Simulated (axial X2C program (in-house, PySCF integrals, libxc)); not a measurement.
# Relativistic diatomic calculation for CaC

System: CaC, single determinant with Ω = 2 (not the lowest found).
Method: PBE0, two-component X2C with atomic mean-field Coulomb and Gaunt terms, Ca dyall-cv3z, C dyall-v3z (cores contracted) (axial X2C program (in-house, PySCF integrals, libxc)).

Key numbers:

- outcome: converged
- bond length rₑ: 2.252 Å
- ωₑ: 504.6 cm⁻¹
- energy at the minimum: −718.06038 hartree
- depth below the fragments: 2.40 eV
- hardware: 1 thread of Intel Xeon @ 2.60GHz (Ice Lake), 24 GiB of memory available, shared host
- wall time: 4.4 s
- peak memory: 0.87 GiB

Remarks:

Limits: 9 of the 10 points asked for were kept.

Input:
```
{"zs": [20, 6], "q": 0, "bas": ["dyall-cv3z", "dyall-v3z"], "levels": ["PBE0", "HF", "LDA"], "cc": true, "r0": 2.14, "thr": -2.0, "nmax": 90, "npts": 10, "nst": 2, "ntry": 6}
```

The line is the task of a batch: nuclear charges, charge, bases, the levels to run, a first guess of the distance and further settings. This report covers PBE0 with spin-orbit coupling. The log is that of the reference distance 2.286 Å, started from orbitals converged before.

The run was one of a batch that the task file lists, launched with:
```bash
python <driver script> task.json out
```

The program's output:
```
two-component X2C + atomic mean field  PBE0
basis functions 147  fitting functions 598  grid points 5081
iter        total energy     max residual
   1       -718.060210844     2.23e-05
   2       -718.060210845     3.72e-06
converged
one-electron -1037.33749225  Coulomb 333.09730496  exact exchange -10.16622758  xc functional -31.29384025  nuclear repulsion 27.77833128  atomic mean-field constant -0.13828700
```

The points of the curve:

```csv
R (Å),E (hartree),"dipole (D; origin at the first atom, positive when the second is positive)",highest filled (eV),lowest empty (eV)
1.989,−718.045069,−2.18,−3.99,−1.75
2.080,−718.054568,−2.49,−4.08,−1.82
2.149,−718.058450,−2.75,−4.14,−1.88
2.217,−718.060181,−3.01,−4.20,−1.95
2.286,−718.060211,−3.29,−4.26,−2.01
2.366,−718.058594,−3.63,−4.33,−2.09
2.446,−718.055652,−3.98,−4.40,−2.16
2.549,−718.050514,−4.44,−4.48,−2.26
2.675,−718.042955,−5.02,−4.56,−2.37
```

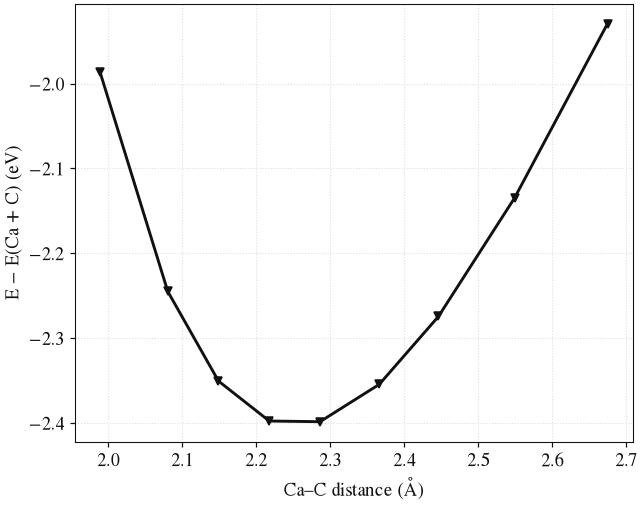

Energy at 9 bond lengths, for one set of occupations held fixed; the line joins the points. A polynomial of degree 6 through 9 points gives rₑ = 2.252 Å, ωₑ = 504.6 cm⁻¹, ωₑxₑ = 2.7 cm⁻¹ and Bₑ = 0.3601 cm⁻¹. The minimum lies 2.40 eV below Ca + C, each computed as one determinant at the same level.

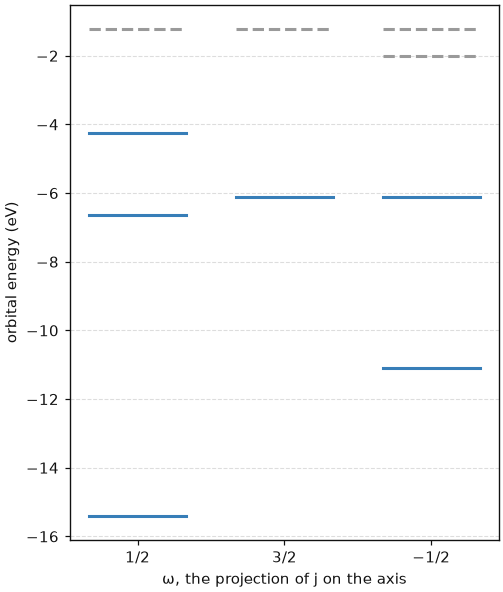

Orbital energies near the frontier at 2.29 Å, filled (solid) and empty (dashed). The highest filled spinor (1/2; 70 % Ca s, 18 % Ca p) lies at −4.26 eV, the lowest empty one (−1/2; 67 % Ca s, 17 % C p) at −2.01 eV.
